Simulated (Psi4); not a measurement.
**Single-point calculation, with input and output: GaH$_{2}$O$_{2}$F (charge +1)**

- system: GaH$_{2}$O$_{2}$F, charge +1, multiplicity 2
- method: M06-L/6-31G*, UKS (Psi4 1.11)

The run did not end well. The geometry is that of the parent species in another charge or spin state. The geometry comes from this level: PBE0-D4/def2-TZVP.

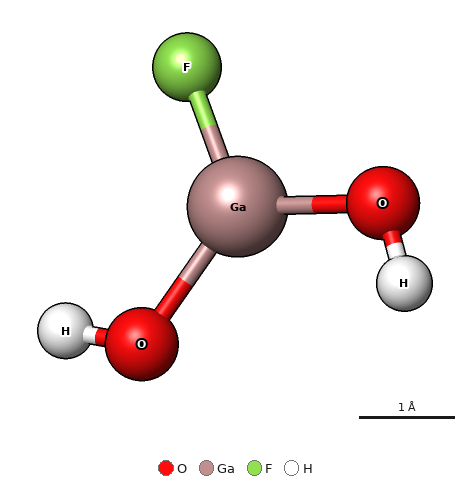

**Figure 1.** The structure as given in the input (ball-and-stick view, seen at a tilt). Sticks mark near contacts. Bond lengths as drawn: F–Ga 1.74 Å, Ga–O 1.76 to 1.77 Å and H–O 0.96 Å.

Outcome:

```json
{"quantity": "outcome", "value": "stopped at the time limit"}
{"quantity": "hardware", "value": "1 thread of AMD EPYC (Zen 3), 32 GiB of memory available, shared host"}
{"quantity": "wall time", "value": "66 s"}
{"quantity": "peak memory", "value": "1 GiB"}
```

What went wrong:

The run was cut off by its time limit, so the output is incomplete.

Input file (calc.py):
```python
import psi4

psi4.set_memory(2200000000)
psi4.set_num_threads(1)
psi4.core.set_output_file('run.log', False)

with open('fgah2o2.xyz') as f:
    atoms = ''.join(f.readlines()[2:])
molecule = psi4.geometry('1 2\n' + atoms + 'symmetry c1')

psi4.set_options({
    'basis': '6-31G*',
    'reference': 'uks',
    'puream': True,
    'e_convergence': 1e-09,
    'd_convergence': 1e-08,
    'scf_type': 'pk',
    'dft_radial_points': 99,
    'dft_spherical_points': 590,
    'maxiter': 100,
})

E, wfn = psi4.energy('m06-l', return_wfn=True)
psi4.oeprop(wfn, 'WIBERG_LOWDIN_INDICES', 'LOWDIN_CHARGES', 'QUADRUPOLE', title='M06-L')
print('E =', round(E, 9))
```

File fgah2o2.xyz:
```
6
FGaH2O2
O     -0.297200     1.351000    -0.574800
Ga    -0.068200    -0.342400    -0.117600
O      0.794400    -0.842300     1.335300
F     -0.722600    -1.588800    -1.144800
H     -0.788800     1.459000    -1.392800
H      1.124200    -0.100400     1.848500
```

Launched with:
```bash
python calc.py
```

Output:
```
=> Loading Basis Set <=

    Name: 6-31G*
    Role: ORBITAL
    Keyword: BASIS

         ---------------------------------------------------------
                                   SCF
                              UKS Reference
                        1 Threads,   2098 MiB Core
         ---------------------------------------------------------

  ==> Geometry <==

    Molecular point group: c1
    Full point group: C1

    Geometry (in Angstrom), charge = 1, multiplicity = 2:

       Center              X                  Y                   Z               Mass
    ------------   -----------------  -----------------  -----------------  -----------------
         O           -0.214051312974     1.714152076786    -0.433475487294    15.994914619570
         GA           0.014948687026     0.020752076786     0.023724512706    68.925573500000
         O            0.877548687026    -0.479147923214     1.476624512706    15.994914619570
         F           -0.639451312974    -1.225647923214    -1.003475487294    18.998403162730
         H           -0.705651312974     1.822152076786    -1.251475487294     1.007825032230
         H            1.207348687026     0.262752076786     1.989824512706     1.007825032230

  Running in c1 symmetry.

  Rotational constants: A =      0.20421  B =      0.19710  C =      0.10030 [cm^-1]
  Rotational constants: A =   6122.05306  B =   5908.83361  C =   3006.77701 [MHz]
  Nuclear repulsion =  297.914371308642558

  Charge       = 1
  Multiplicity = 2
  Electrons    = 57
  Nalpha       = 29
  Nbeta        = 28

  ==> Algorithm <==

  SCF Algorithm Type is PK.
  DIIS enabled.
  MOM disabled.
  Fractional occupation disabled.
  Guess Type is SAD.
  Energy threshold   = 1.00e-09
  Density threshold  = 1.00e-08
  Integral threshold = 1.00e-12

  ==> Primary Basis <==

  Basis Set: 6-31G*
    Blend: 6-31G*
    Number of shells: 34
    Number of basis functions: 78
    Number of Cartesian functions: 84
    Spherical Harmonics?: true
    Max angular momentum: 2

  ==> DFT Potential <==

   => LibXC <=

    Version 7.1.2

   => Composite Functional: M06-L <=

    M06-L Meta-GGA XC Functional

    Deriv               =              1
    GGA                 =           TRUE
    Meta                =           TRUE

    Exchange Hybrid     =          FALSE
    MP2 Hybrid          =          FALSE

   => Exchange Functionals <=

    1.0000   XC_MGGA_X_M06_L

   => Correlation Functionals <=

    1.0000   XC_MGGA_C_M06_L

   => LibXC Density Thresholds  <==

    XC_MGGA_C_M06_L:  1.00E-12
    XC_MGGA_X_M06_L:  1.00E-15

   => Molecular Quadrature <=

    Radial Scheme          =       TREUTLER
    Pruning Scheme         =           NONE
    Nuclear Scheme         =       TREUTLER

    Blocking Scheme        =         OCTREE
    BS radius alpha        =              1
    Pruning alpha          =              1
    Radial Points          =             99
    Spherical Points       =            590
    Total Points           =         337322
    Total Blocks           =           2472
    Max Points             =            256
    Max Functions          =             76
    Weights Tolerance      =       1.00E-15

  ==> Integral Setup <==

  Using in-core PK algorithm.
   Calculation information:
      Number of atoms:                   6
      Number of AO shells:              34
      Number of primitives:             96
      Number of atomic orbitals:        84
      Number of basis functions:        78

      Integral cutoff                 1.00e-12
      Number of threads:                 1

  Performing in-core PK
  Using 9495642 doubles for integral storage.
  We computed 157840 shell quartets total.
  Whereas there are 177310 unique shell quartets.

  ==> DiskJK: Disk-Based J/K Matrices <==

    J tasked:                  Yes
    K tasked:                   No
    wK tasked:                  No
    Memory [MiB]:              282
    Schwarz Cutoff:          1E-12

  Cached 50.0% of DFT collocation blocks in 0.676 [GiB].

  Minimum eigenvalue in the overlap matrix is 1.7816309202E-02.
  Reciprocal condition number of the overlap matrix is 4.7408145508E-03.
    Using symmetric orthogonalization.

  ==> Pre-Iterations <==

  SCF Guess: Superposition of Atomic Densities via on-the-fly atomic UHF (no occupation information).

   -------------------------
    Irrep   Nso     Nmo
   -------------------------
     A         78      78
   -------------------------
    Total      78      78
   -------------------------

  ==> Iterations <==

                        Total Energy        Delta E     RMS |[F,P]|

   @UKS iter SAD: -2172.53158308568436   -2.17253e+03   0.00000e+00
   @UKS iter   1: -2173.80312851124518   -1.27155e+00   3.88269e-02 ADIIS/DIIS
   @UKS iter   2: -2130.09115190955663    4.37120e+01   1.08820e-01 ADIIS
   @UKS iter   3: -2172.47683156439780   -4.23857e+01   5.30331e-02 ADIIS/DIIS
   @UKS iter   4: -2175.58144694411112   -3.10462e+00   5.31163e-03 ADIIS/DIIS
   @UKS iter   5: -2174.98486008714781    5.96587e-01   1.44897e-02 ADIIS/DIIS
   @UKS iter   6: -2175.39318627893272   -4.08326e-01   8.77657e-03 ADIIS/DIIS
   @UKS iter   7: -2175.63970625345564   -2.46520e-01   1.84593e-03 ADIIS/DIIS
   @UKS iter   8: -2175.58674450599256    5.29617e-02   4.04163e-03 ADIIS/DIIS
   @UKS iter   9: -2175.62574059801955   -3.89961e-02   2.44566e-03 ADIIS/DIIS
   @UKS iter  10: -2175.64790315511027   -2.21626e-02   6.19218e-04 ADIIS/DIIS
   @UKS iter  11: -2175.58544984692435    6.24533e-02   3.99201e-03 ADIIS/DIIS
   @UKS iter  12: -2175.63056341223819   -4.51136e-02   2.21278e-03 ADIIS/DIIS
   @UKS iter  13: -2175.63053996626650    2.34460e-05   2.21493e-03 ADIIS/DIIS
   @UKS iter  14: -2175.63163238318020   -1.09242e-03   2.15062e-03 ADIIS/DIIS
   @UKS iter  15: -2175.63916640210164   -7.53402e-03   1.64243e-03 ADIIS/DIIS
   @UKS iter  16: -2175.62226009944879    1.69063e-02   2.63960e-03 ADIIS/DIIS
   @UKS iter  17: -2175.63247228251930   -1.02122e-02   2.06687e-03 ADIIS/DIIS
   @UKS iter  18: -2175.64360396879556   -1.11317e-02   1.23259e-03 ADIIS/DIIS
   @UKS iter  19: -2175.64720595678364   -3.60199e-03   7.35514e-04 ADIIS/DIIS
   @UKS iter  20: -2175.64858340864930   -1.37745e-03   3.85877e-04 ADIIS/DIIS
   @UKS iter  21: -2175.64879088299676   -2.07474e-04   3.05108e-04 ADIIS/DIIS
   @UKS iter  22: -2175.51411937514013    1.34672e-01   6.04616e-03 ADIIS/DIIS
```
